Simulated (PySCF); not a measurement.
C₆H₁₀Ge: NMR shielding calculation

C₆H₁₀Ge, SMILES C[C]1([GeH3])C=CC=C1, computed with GIAO CAM-B3LYP/pcSseg-1 NMR shielding, non-relativistic, gas phase (PySCF 2.14.0).

The geometry comes from this level: PBE0-D3(BJ)/def2-SVP. Figures and captions count atoms from 1; the log counts them from 0 in places.

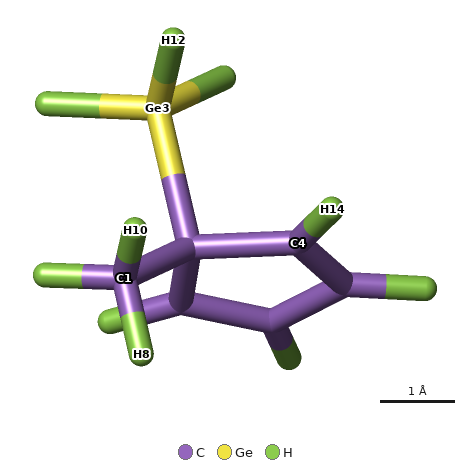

*The structure as given in the input (stick view, seen at a tilt; atoms are numbered from 1 in the order of the input). Sticks mark near contacts.*

Bond lengths as drawn: C–C 1.36 to 1.52 Å, C–Ge 2.01 Å, C–H 1.09 to 1.10 Å and Ge–H 1.53 to 1.54 Å.

Input:
```
{"job": {"kind": "nmr", "xc": "CAM-B3LYP", "basis": "pcSseg-1", "pop": false}, "charge": 0, "multiplicity": 1}
C      0.867665     1.455332    -0.874235
C      0.155342     0.295476    -0.188626
Ge     1.356513    -0.504782     1.211349
C     -1.084324     0.587212     0.576751
C     -2.019306    -0.359666     0.292592
C     -1.479456    -1.273894    -0.692961
C     -0.214688    -0.885531    -1.010831
H      0.215029     1.898394    -1.642621
H      1.794462     1.124844    -1.367724
H      1.131323     2.247693    -0.157050
H      0.637254    -1.672646     1.899028
H      1.724268     0.593759     2.232556
H      2.657193    -0.983350     0.530017
H     -1.187521     1.424393     1.269390
H     -3.011479    -0.436201     0.740242
H     -2.005015    -2.140563    -1.097121
H      0.455742    -1.358441    -1.730666
```

The first line tells a small driver script what to run in PySCF; the rest is the geometry in Å.

Launch command:
```bash
OMP_NUM_THREADS=1 python <driver script> task.json out
```

The program's output:
```
coarse grid: 63216 points
cycle   1  E = -2311.2861549850  dE =  3.721e-01  |g| = 9.042e-01  |ddm| = 3.800e+00
cycle   2  E = -2311.2903280166  dE = -4.173e-03  |g| = 8.446e-01  |ddm| = 9.913e-01
cycle   3  E = -2311.3559151714  dE = -6.559e-02  |g| = 7.038e-02  |ddm| = 5.472e-01
cycle   4  E = -2311.3564857317  dE = -5.706e-04  |g| = 2.458e-02  |ddm| = 7.113e-02
cycle   5  E = -2311.3566247034  dE = -1.390e-04  |g| = 7.611e-03  |ddm| = 2.664e-02
cycle   6  E = -2311.3566400884  dE = -1.539e-05  |g| = 2.899e-03  |ddm| = 9.610e-03
cycle   7  E = -2311.3566424637  dE = -2.375e-06  |g| = 4.649e-04  |ddm| = 3.146e-03
final grid: 134008 points
cycle   8  E = -2311.3565828186  dE = -2.162e-07  |g| = 3.994e-04  |ddm| = 2.081e-03
cycle   9  E = -2311.3565828444  dE = -2.576e-08  |g| = 3.816e-04  |ddm| = 8.272e-04
cycle  10  E = -2311.3565828802  dE = -3.585e-08  |g| = 6.140e-05  |ddm| = 3.661e-04
cycle  11  E = -2311.3565828827  dE = -2.460e-09  |g| = 4.478e-05  |ddm| = 1.462e-04
cycle  12  E = -2311.3565828836  dE = -8.858e-10  |g| = 9.625e-06  |ddm| = 8.043e-05
```

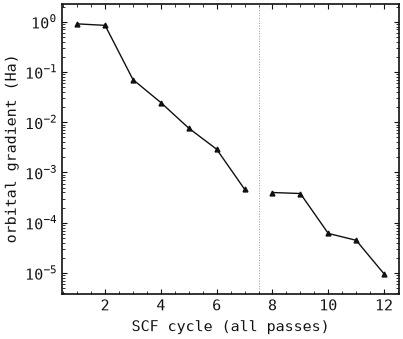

*Convergence of the self-consistent field: orbital gradient against the SCF cycle. The dotted line marks the change from a coarse to the final integration grid.*

The first 7 cycles use a coarse grid, the final grid takes over at cycle 8, and the field converges after 12 cycles in all.

```
converged SCF energy = -2311.3565828836

GIAO shielding tensors (ppm)
atom      isotropic    diamagn.    paramagn.     s11        s22        s33       span
  0 C      166.520     240.829     -74.308    156.155    159.233    184.173     28.017
  1 C      125.092     249.252    -124.160    108.230    128.094    138.952     30.722
  2 Ge    1449.963    2755.881   -1305.918   1271.875   1442.320   1635.694    363.820
  3 C       30.815     253.338    -222.523    -77.760     25.193    145.014    222.775
  4 C       43.424     253.855    -210.431    -60.026     43.902    146.395    206.421
  5 C       43.426     253.857    -210.431    -60.030     43.910    146.398    206.428
  6 C       30.815     253.337    -222.522    -77.772     25.203    145.014    222.786
  7 H       30.192      28.419       1.773     25.187     26.948     38.441     13.254
  8 H       29.626      29.252       0.374     25.196     27.675     36.006     10.809
  9 H       29.626      29.252       0.374     25.197     27.675     36.005     10.809
 10 H       28.576      28.888      -0.312     21.424     25.331     38.974     17.550
 11 H       26.878      29.282      -2.404     20.698     22.345     37.591     16.894
 12 H       26.878      29.282      -2.404     20.699     22.345     37.589     16.890
 13 H       24.652      32.402      -7.750     22.426     23.821     27.708      5.282
 14 H       24.714      30.644      -5.930     22.966     23.547     27.628      4.662
 15 H       24.714      30.644      -5.930     22.965     23.547     27.629      4.663
 16 H       24.651      32.402      -7.751     22.426     23.820     27.708      5.282
```

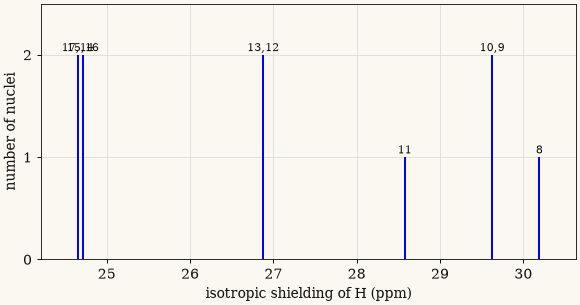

*Isotropic shieldings of the hydrogen nuclei in this fixed geometry, labelled by atom number; shielding grows to the right, so chemical shift grows to the left.*

The least shielded is H17 (24.7 ppm), the most shielded H8 (30.2 ppm).

Results in brief:

| quantity | value |
| --- | --- |
| outcome | converged |
| total energy | −2311.356583 hartree |
| HOMO | −7.62 eV |
| LUMO | 0.37 eV |
| dipole moment | 0.43 D |
| isotropic shielding, C | 30.8 to 166.5 ppm |
| isotropic shielding, Ge | 1450.0 ppm |
| isotropic shielding, H | 24.7 to 30.2 ppm |
| hardware | 1 CPU thread, shared host |
| wall time | 41 s |
| peak memory | 1 GiB |

Notes:

Spin–orbit coupling is left out, which matters for the heavy atoms.

Hardware used: one thread of Arm Neoverse V1. The machine was shared with other jobs.
